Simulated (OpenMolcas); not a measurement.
# YCl3 (yttrium trichloride): levels of theory compared

We compute a comparison of 3 runs (MP2/ANO-R0, MP2/ANO-R1, RI-MP2/ANO-R2) of YCl3 (yttrium trichloride). 

The calculation is run with OpenMolcas 26.06.

## (1) The molecule

YCl3: 4 atoms, total charge 0, spin state singlet. As SMILES, `[Cl][Y]([Cl])[Cl]`. The coordinates come from a PBE0-D4/def2-TZVP relaxation.

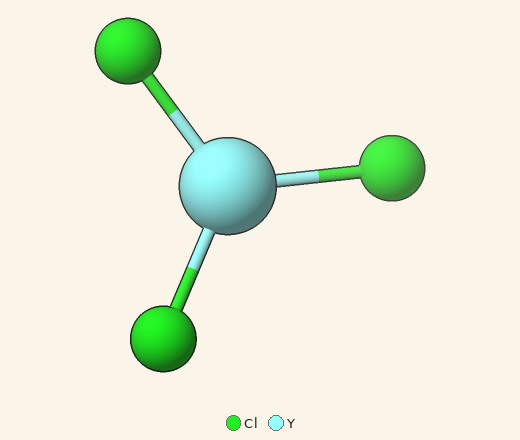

Viewed from a chosen angle; chlorine green, yttrium teal.

## (2) Energy and gradient at MP2/ANO-R0 (sfX2C) (run 1)

Input file job.inp:

```
>>> EXPORT MOLCAS_PRINT=2
&gateway
coord
4
angstrom
Cl      -1.812390      -0.992790       1.286260
Y       -0.000090      -0.000010       0.000190
Cl       2.291710      -0.738640       0.355530
Cl      -0.479250       1.731440      -1.641970
basis=ANO-R0
group=NoSym
&seward
&scf
prorbitals=1 1
&mbpt2
frozen=29
grdt
&alaska
```

Command:

```bash
$ export MOLCAS_MEM=1860
$ pymolcas job.inp > job.log
```

The log of the run:

```text
--- Start Module: gateway ---
[...]
--- Stop Module: gateway /rc=_RC_ALL_IS_WELL_ ---
[...]
      Basis functions           51
[...]
       Convergence after   9 Iterations
[...]
::    Total SCF energy                              -4765.8647606819
[...]
      Total spin, S                                     0.0000000000
[...]
      Total electronic charge=   90.000000
      Total            charge=   -0.000000
[...]
--- Start Module: mbpt2 ---
[...]
WARNING!
Default frozen orbitals as non valence orbitals is overwritten by user input.
Default values:  30
[...]
       Reference weight ( Cref**2 )         =        0.94996
::    Total MBPT2 energy                            -4765.9517465787
[...]
      Dipole Moment (debye):
      Origin of the operator (angstrom)=   -0.0000   -0.0000    0.0001
                   X= -5.4735E-04               Y=  2.4427E-04               Z=  1.5876E-03           Total=  1.6970E-03
      Quadrupole Moment (debye*angstrom):
[...]
      Total MBPT2 calculations                           0.33      0.40
--- Stop Module: mbpt2 /rc=_RC_ALL_IS_WELL_ ---
--- Start Module: alaska ---
[...]
 *              Molecular gradients               *
 **************************************************
  Irreducible representation: a
 ------------------------------------------------------------------------------------------
                              X                       Y                       Z
 ------------------------------------------------------------------------------------------
  CL1              -2.74455064358747E-03   -1.50156174986904E-03    1.94736654476557E-03
  Y2               -1.43256572270219E-05   -1.30509892800357E-05    1.14317804092452E-05
  CL3               3.48320083768527E-03   -1.11792695791202E-03    5.37043735078235E-04
  CL4              -7.24324536858667E-04    2.63253969704280E-03   -2.49584206024522E-03
 ------------------------------------------------------------------------------------------
--- Stop Module: alaska /rc=_RC_ALL_IS_WELL_ ---
[...]
```

Run time: 20 s. Hardware: 1 thread of Arm Neoverse V2, shared host; peak memory 0.41 GiB.

## (3) Energy and forces at MP2/ANO-R1 (sfX2C) (run 2)

Input file job.input:

```
&GATEWAY
Coord
4
angstrom
Cl      -1.812390      -0.992790       1.286260
Y       -0.000090      -0.000010       0.000190
Cl       2.291710      -0.738640       0.355530
Cl      -0.479250       1.731440      -1.641970
Basis = ANO-R1
Group = NoSym
&SEWARD
&SCF
PrOrbitals = 1 1
&MBPT2
Frozen = 29
Grdt
&ALASKA
```

Command:

```bash
$ export MOLCAS_MEM=1860
$ pymolcas job.input > job.log
```

The log of the run:

```text
--- Start Module: gateway ---
[...]
--- Stop Module: gateway /rc=_RC_ALL_IS_WELL_ ---
[...]
      Basis functions           93
[...]
       Convergence after  10 Iterations
[...]
::    Total SCF energy                              -4766.1078812791
[...]
      Total spin, S                                     0.0000000000
[...]
      Total electronic charge=   90.000000
      Total            charge=   -0.000000
[...]
--- Start Module: mbpt2 ---
[...]
WARNING!
Default frozen orbitals as non valence orbitals is overwritten by user input.
Default values:  30
[...]
       Reference weight ( Cref**2 )         =        0.80505
::    Total MBPT2 energy                            -4766.7296616150
[...]
      Dipole Moment (debye):
      Origin of the operator (angstrom)=   -0.0000   -0.0000    0.0001
                   X= -7.0978E-04               Y=  4.9767E-05               Z=  1.6911E-03           Total=  1.8347E-03
      Quadrupole Moment (debye*angstrom):
[...]
      Total MBPT2 calculations                           4.39      5.12
--- Stop Module: mbpt2 /rc=_RC_ALL_IS_WELL_ ---
[...]
--- Start Module: alaska ---
[...]
 *              Molecular gradients               *
 **************************************************
  Irreducible representation: a
 ------------------------------------------------------------------------------------------
                              X                       Y                       Z
 ------------------------------------------------------------------------------------------
  CL1              -6.26397773949350E-04   -3.42182408509473E-04    4.42943412412689E-04
  Y2               -1.40334351504835E-05   -1.04683801072756E-05    1.48039816390156E-05
  CL3               8.04790211205386E-04   -2.55618852580852E-04    1.20427874039208E-04
  CL4              -1.64359002004844E-04    6.08269641052317E-04   -5.78175267950343E-04
 ------------------------------------------------------------------------------------------
--- Stop Module: alaska /rc=_RC_ALL_IS_WELL_ ---
[...]
```

It took 1.9 min on 1 thread of Arm Neoverse V2, shared host; peak memory 0.56 GiB.

## (4) Energy and gradient at RI-MP2/ANO-R2 (sfX2C, RICD fitting) (run 3)

Input file job.inp:

```
&GATEWAY
Coord
4
angstrom
Cl      -1.812390      -0.992790       1.286260
Y       -0.000090      -0.000010       0.000190
Cl       2.291710      -0.738640       0.355530
Cl      -0.479250       1.731440      -1.641970
Basis=ANO-R2
Group=NoSym
RICD
&SEWARD
&SCF
PrOrbitals=1 1
&MBPT2
Frozen=29
Grdt
&ALASKA
```

Command:

```bash
$ export MOLCAS_MEM=1860
$ pymolcas job.inp > job.log
```

The log of the run:

```text
--- Start Module: gateway ---
[...]
--- Stop Module: gateway /rc=_RC_ALL_IS_WELL_ ---
[...]
      Basis functions          182
[...]
       Convergence after  10 Iterations
[...]
::    Total SCF energy                              -4766.1338749437
[...]
      Total spin, S                                     0.0000000000
[...]
      Total electronic charge=   90.000000
      Total            charge=   -0.000000
[...]
--- Start Module: mbpt2 ---
[...]
WARNING!
Default frozen orbitals as non valence orbitals is overwritten by user input.
Default values:  30
[...]
       Reference weight ( Cref**2 )         =        0.77235
::    Total MBPT2 energy                            -4766.9874451774
[...]
      Dipole Moment (debye):
      Origin of the operator (angstrom)=   -0.0000   -0.0000    0.0001
                   X= -6.9490E-04               Y= -6.2581E-06               Z=  1.6784E-03           Total=  1.8166E-03
      Quadrupole Moment (debye*angstrom):
[...]
--- Stop Module: mbpt2 /rc=_RC_ALL_IS_WELL_ ---
[...]
--- Start Module: alaska ---
[...]
 *              Molecular gradients               *
 **************************************************
  Irreducible representation: a
 ------------------------------------------------------------------------------------------
                              X                       Y                       Z
 ------------------------------------------------------------------------------------------
  CL1              -1.05746620095815E-03   -5.86111295891811E-04    7.56641001292024E-04
  Y2                5.40546990316498E-06   -5.19965476891183E-06    6.48975741316705E-06
  CL3               1.32625095446315E-03   -4.16918454510196E-04    1.94490019874927E-04
  CL4              -2.74190223437998E-04    1.00822940525802E-03   -9.57620778656576E-04
 ------------------------------------------------------------------------------------------
--- Stop Module: alaska /rc=_RC_ALL_IS_WELL_ ---
[...]
```

Wall time 4.7 min (1 thread of Arm Neoverse V2, shared host); peak memory 1 GiB.

## (5) The series

| run | level | integral approximation | energy (Eh) | dipole moment (D) of the reference | HOMO energy (eV) | LUMO energy (eV) | wall time |
| --- | --- | --- | --- | --- | --- | --- | --- |
| 1 | MP2/ANO-R0 (sfX2C) | none | -4765.951747 | 0.00 | -10.23 | 0.21 | 20 s |
| 2 | MP2/ANO-R1 (sfX2C) | none | -4766.729662 | 0.00 | -12.16 | -0.05 | 1.9 min |
| 3 | RI-MP2/ANO-R2 (sfX2C, RICD fitting) | RICD | -4766.987445 | 0.00 | -12.30 | -0.24 | 4.7 min |

## (6) Summary of results

```
                                           quantity           value
                                run 3: total energy  -4766.98745 Eh
          run 3: dipole moment (mean-field density)          0.00 D
         run 3: HOMO energy (Hartree–Fock orbitals)       -12.30 eV
         run 3: LUMO energy (Hartree–Fock orbitals)        -0.24 eV
       run 3: HOMO–LUMO gap (Hartree–Fock orbitals)        12.06 eV
run 3: correlation energy (29 core orbitals frozen)      -853.6 mEh
                    run 3: largest force on an atom      0.073 eV/Å
```

In words: In run 1 the basis is minimal, so the values are rough. All runs together took 6.9 min, the longest 4.7 min.
